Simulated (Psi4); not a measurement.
**Single-point calculation, with input and output: SiH2SCl2**

The run: single-point calculation of SiH2SCl2, SMILES S[SiH](Cl)Cl. Method and program: TPSSh/def2-SVPD, RKS (Psi4 1.11).

The geometry comes from this level: PBE0-D4/def2-TZVP.

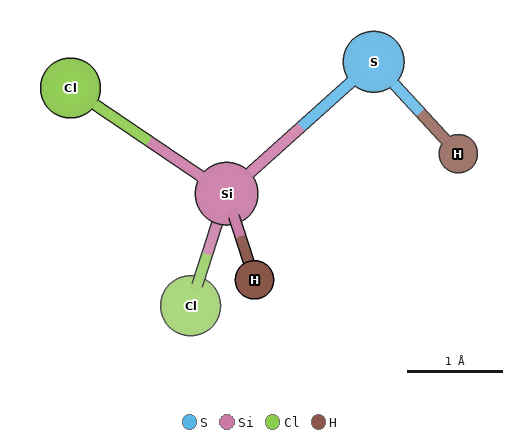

The structure as given in the input (ball-and-stick view, seen at a tilt).

### Input file (calc.py)
```python
import psi4

psi4.set_memory(1600000000)
psi4.set_num_threads(1)
psi4.core.set_output_file('run.log', False)

mol = psi4.geometry("""
0 1
S     -1.479200     0.743900    -0.447400
Si     0.298900    -0.115500     0.304700
Cl    -0.078900    -0.550300     2.257200
Cl     0.810100    -1.815900    -0.703600
H     -0.968900     0.884900    -1.684800
H      1.460000     0.788900     0.227800
symmetry c1
""")

psi4.set_options({
    'basis': 'def2-SVPD',
    'scf_type': 'df',
    'guess': 'sapgau',
})

result = psi4.energy('tpssh')
print(f'tpssh energy: {result:.10f} Eh')
for k, v in sorted(psi4.core.scalar_variables().items()):
    print(f'{k:45s} {v:18.10f}')
```

Run on 1 thread of Intel Xeon (Sapphire Rapids), 16 GiB of memory available, shared host.

Launched with:
```bash
python calc.py
```

### What the program printed
```
=> Loading Basis Set <=

    Name: DEF2-SVPD
    Role: ORBITAL
    Keyword: BASIS

         ---------------------------------------------------------
                                   SCF
                              RKS Reference
                        1 Threads,   1525 MiB Core
         ---------------------------------------------------------

  ==> Geometry <==

    Molecular point group: c1
    Full point group: C1

    Geometry (in Angstrom), charge = 0, multiplicity = 1:

       Center              X                  Y                   Z               Mass
    ------------   -----------------  -----------------  -----------------  -----------------
         S           -1.381653473501     1.202600785135    -0.804326712880    31.972071174400
         SI           0.396446526499     0.343200785135    -0.052226712880    27.976926534650
         CL           0.018646526499    -0.091599214865     1.900273287120    34.968852682000
         CL           0.907646526499    -1.357199214865    -1.060526712880    34.968852682000
         H           -0.871353473501     1.343600785135    -2.041726712880     1.007825032230
         H            1.557546526499     1.247600785135    -0.129126712880     1.007825032230

  Running in c1 symmetry.

  Rotational constants: A =      0.08267  B =      0.07785  C =      0.04313 [cm^-1]
  Rotational constants: A =   2478.51374  B =   2333.74797  C =   1292.90074 [MHz]
  Nuclear repulsion =  338.953449621392451

  Charge       = 0
  Multiplicity = 1
  Electrons    = 66
  Nalpha       = 33
  Nbeta        = 33

  ==> Algorithm <==

  SCF Algorithm Type is DF.
  DIIS enabled.
  MOM disabled.
  Fractional occupation disabled.
  Guess Type is SAPGAU.
  Energy threshold   = 1.00e-06
  Density threshold  = 1.00e-06
  Integral threshold = 1.00e-12

  ==> Primary Basis <==

  Basis Set: DEF2-SVPD
    Blend: DEF2-SVPD
    Number of shells: 51
    Number of basis functions: 121
    Number of Cartesian functions: 129
    Spherical Harmonics?: true
    Max angular momentum: 2

  ==> DFT Potential <==

   => LibXC <=

    Version 7.1.2

   => Composite Functional: TPSSH <=

    TPSSh Hyb-GGA Exchange-Correlation Functional

    Deriv               =              1
    GGA                 =           TRUE
    Meta                =           TRUE

    Exchange Hybrid     =           TRUE
    MP2 Hybrid          =          FALSE

   => Exchange Functionals <=

    0.9000   Tao, Perdew, Staroverov & Scuseria

   => Exact (HF) Exchange <=

    0.1000               HF

   => Correlation Functionals <=

    1.0000   Tao, Perdew, Staroverov & Scuseria

   => LibXC Density Thresholds  <==

    XC_HYB_MGGA_XC_TPSSH:  1.00E-15

   => Molecular Quadrature <=

    Radial Scheme          =       TREUTLER
    Pruning Scheme         =           NONE
    Nuclear Scheme         =       TREUTLER

    Blocking Scheme        =         OCTREE
    BS radius alpha        =              1
    Pruning alpha          =              1
    Radial Points          =             75
    Spherical Points       =            302
    Total Points           =         130036
    Total Blocks           =           1066
    Max Points             =            256
    Max Functions          =            118
    Weights Tolerance      =       1.00E-15

   => Loading Basis Set <=

    Name: (DEF2-SVPD AUX)
    Role: JKFIT
    Keyword: DF_BASIS_SCF

   => Loading Basis Set <=

    Name: SAP_HELFEM_LARGE
    Role: ORBITAL
    Keyword: SAPGAU_BASIS

  ==> Integral Setup <==

  DFHelper Memory: AOs need 0.064 GiB; user supplied 0.186 GiB.
  SCF_SUBTYPE=INCORE selected. In-core MEM_DF algorithm will be used.
  Using in-core AOs.

  ==> MemDFJK: Density-Fitted J/K Matrices <==

    J tasked:                   Yes
    K tasked:                   Yes
    wK tasked:                   No
    Memory [MiB]:               190
    Algorithm:                 Core
    Schwarz Cutoff:           1E-12
    Mask sparsity (%):       1.6392
    Fitting Condition:        1E-10

   => Auxiliary Basis Set <=

  Basis Set: (DEF2-SVPD AUX)
    Blend: DEF2-UNIVERSAL-JKFIT
    Number of shells: 164
    Number of basis functions: 548
    Number of Cartesian functions: 660
    Spherical Harmonics?: true
    Max angular momentum: 4

  Cached 100.0% of DFT collocation blocks in 0.931 [GiB].

  Minimum eigenvalue in the overlap matrix is 3.6713659060E-04.
  Reciprocal condition number of the overlap matrix is 4.7396541135E-05.
    Using symmetric orthogonalization.

  ==> Pre-Iterations <==

   -------------------------------------------------------
    Irrep   Nso     Nmo     Nalpha   Nbeta   Ndocc  Nsocc
   -------------------------------------------------------
     A        121     121      33      33      33       0
   -------------------------------------------------------
    Total     121     121      33      33      33       0
   -------------------------------------------------------

  ==> Iterations <==

                           Total Energy        Delta E     RMS |[F,P]|

   @DF-RKS iter   1: -1608.45818306264482   -1.60846e+03   7.65220e-03 DIIS/ADIIS
   @DF-RKS iter   2: -1608.01279374583805    4.45389e-01   9.87974e-03 DIIS/ADIIS
   @DF-RKS iter   3: -1608.99511301063080   -9.82319e-01   4.67527e-04 DIIS/ADIIS
   @DF-RKS iter   4: -1608.99632066672689   -1.20766e-03   3.47261e-04 DIIS/ADIIS
   @DF-RKS iter   5: -1608.99752854286294   -1.20788e-03   6.98368e-05 DIIS
   @DF-RKS iter   6: -1608.99757350886807   -4.49660e-05   1.48565e-05 DIIS
   @DF-RKS iter   7: -1608.99757546480919   -1.95594e-06   4.87647e-06 DIIS
   @DF-RKS iter   8: -1608.99757568692667   -2.22117e-07   9.31222e-07 DIIS
  Energy and wave function converged.

  ==> Post-Iterations <==

   Electrons on quadrature grid:
      Ntotal   =   66.0000058870 ; deviation = 5.887e-06

    Orbital Energies [Eh]
    ---------------------

    Doubly Occupied:

       1A   -101.382150     2A   -101.379646     3A    -88.732231
       4A    -66.090294     5A     -9.406412     6A     -9.403977
       7A     -7.896678     8A     -7.159608     9A     -7.157042
      10A     -7.153088    11A     -7.152947    12A     -7.150831
      13A     -7.150469    14A     -5.852799    15A     -5.849748
      16A     -5.843995    17A     -5.319843    18A     -3.673498
      19A     -3.672239    20A     -3.668838    21A     -0.845115
      22A     -0.818533    23A     -0.740837    24A     -0.531214
      25A     -0.442521    26A     -0.415055    27A     -0.409651
      28A     -0.375232    29A     -0.343265    30A     -0.337399
      31A     -0.327061    32A     -0.317518    33A     -0.277582

    Virtual:

      34A     -0.027188    35A     -0.018816    36A     -0.013500
      37A     -0.002069    38A      0.022874    39A      0.035975
      40A      0.044565    41A      0.053152    42A      0.066233
      43A      0.068482    44A      0.077369    45A      0.079727
      46A      0.090638    47A      0.103014    48A      0.116430
      49A      0.122183    50A      0.129561    51A      0.132443
      52A      0.142351    53A      0.147930    54A      0.164099
      55A      0.176866    56A      0.217525    57A      0.230275
      58A      0.235429    59A      0.246678    60A      0.257947
      61A      0.271637    62A      0.275614    63A      0.280220
      64A      0.285781    65A      0.302380    66A      0.311110
      67A      0.321411    68A      0.329915    69A      0.333285
      70A      0.340653    71A      0.349701    72A      0.360668
      73A      0.371133    74A      0.383746    75A      0.406043
      76A      0.433807    77A      0.444921    78A      0.470105
      79A      0.559605    80A      0.577494    81A      0.587127
      82A      0.602806    83A      0.629035    84A      0.643539
      85A      0.695741    86A      0.743328    87A      0.759947
      88A      0.769421    89A      0.782288    90A      0.821523
      91A      0.843511    92A      0.879235    93A      0.893605
      94A      0.932296    95A      0.951594    96A      0.955257
      97A      0.962603    98A      0.972386    99A      0.973392
     100A      0.976129   101A      0.999206   102A      1.017818
     103A      1.030598   104A      1.052346   105A      1.102001
     106A      1.135863   107A      1.142438   108A      1.176035
     109A      1.202955   110A      1.222585   111A      1.275708
     112A      1.285731   113A      1.348378   114A      1.500412
     115A      1.536638   116A      1.705197   117A      1.752152
     118A      1.810277   119A      1.826776   120A      2.213452
     121A      2.249944

    Final Occupation by Irrep:
              A
    DOCC [    33 ]
    NA   [    33 ]
    NB   [    33 ]

  @DF-RKS Final Energy: -1608.99757568692667

   => Energetics <=

    Nuclear Repulsion Energy =            338.9534496213924513
    One-Electron Energy =               -2897.4961998398234755
    Two-Electron Energy =                1043.3700999857703664
    DFT Exchange-Correlation Energy =     -93.8249254542658662
    Empirical Dispersion Energy =           0.0000000000000000
    VV10 Nonlocal Energy =                  0.0000000000000000
    Total Energy =                      -1608.9975756869266661

Computation Completed

Properties will be evaluated at   0.000000,   0.000000,   0.000000 [a0]

Properties computed using the SCF density matrix

 Multipole Moments:

 ------------------------------------------------------------------------------------
     Multipole            Electronic (a.u.)      Nuclear  (a.u.)        Total (a.u.)
 ------------------------------------------------------------------------------------

 L = 1.  Multiply by 2.5417464519 to convert [e a0] to [Debye]
 Dipole X            :          0.4075720           -0.2324916            0.1750804
 Dipole Y            :         -3.4017197            3.7946680            0.3929483
 Dipole Z            :          2.4174756           -2.8262046           -0.4087289
 Magnitude           :                                                    0.5933977

 ------------------------------------------------------------------------------------

	total time  =          9 seconds =       0.15 minutes
```

### Standard output
```
tpssh energy: -1608.9975756869 Eh
CURRENT ENERGY                                  -1608.9975756869
CURRENT REFERENCE ENERGY                        -1608.9975756869
DD SOLVATION ENERGY                                 0.0000000000
DFT FUNCTIONAL TOTAL ENERGY                     -1608.9975756869
DFT TOTAL ENERGY                                -1608.9975756869
DFT VV10 ENERGY                                     0.0000000000
DFT XC ENERGY                                     -93.8249254543
GRID ELECTRONS ALPHA                               33.0000029435
GRID ELECTRONS BETA                                33.0000029435
GRID ELECTRONS TOTAL                               66.0000058870
NUCLEAR REPULSION ENERGY                          338.9534496214
ONE-ELECTRON ENERGY                             -2897.4961998398
PCM POLARIZATION ENERGY                             0.0000000000
PE ENERGY                                           0.0000000000
SCF ITERATION ENERGY                            -1608.9975756869
SCF ITERATIONS                                      8.0000000000
SCF TOTAL ENERGY                                -1608.9975756869
TWO-ELECTRON ENERGY                              1043.3700999858
XC GRID RADIAL POINTS                              75.0000000000
XC GRID SPHERICAL POINTS                          302.0000000000
XC GRID TOTAL POINTS                           130036.0000000000
```

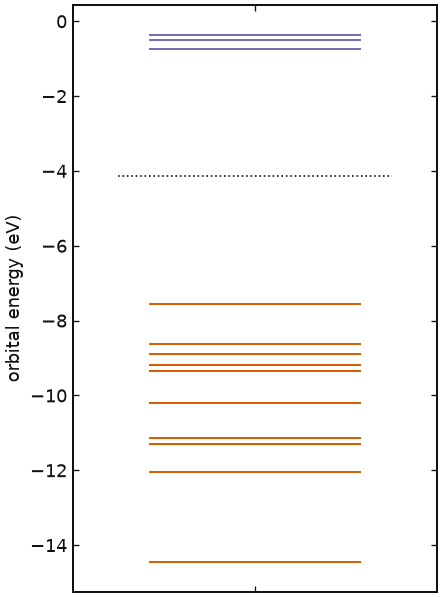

Orbital energies near the frontier; the dotted line parts filled from empty levels, and levels within 0.02 eV of each other stand side by side. Highest filled −7.55 eV, lowest empty −0.74 eV, 6.81 eV apart.

### Key numbers

- outcome: converged
- total energy: −1608.997576 hartree
- basis functions: 121
- HOMO: −7.55 eV
- LUMO: −0.74 eV
- dipole moment: 1.51 D
- wall time: 11 s
- peak memory: 1.2 GiB
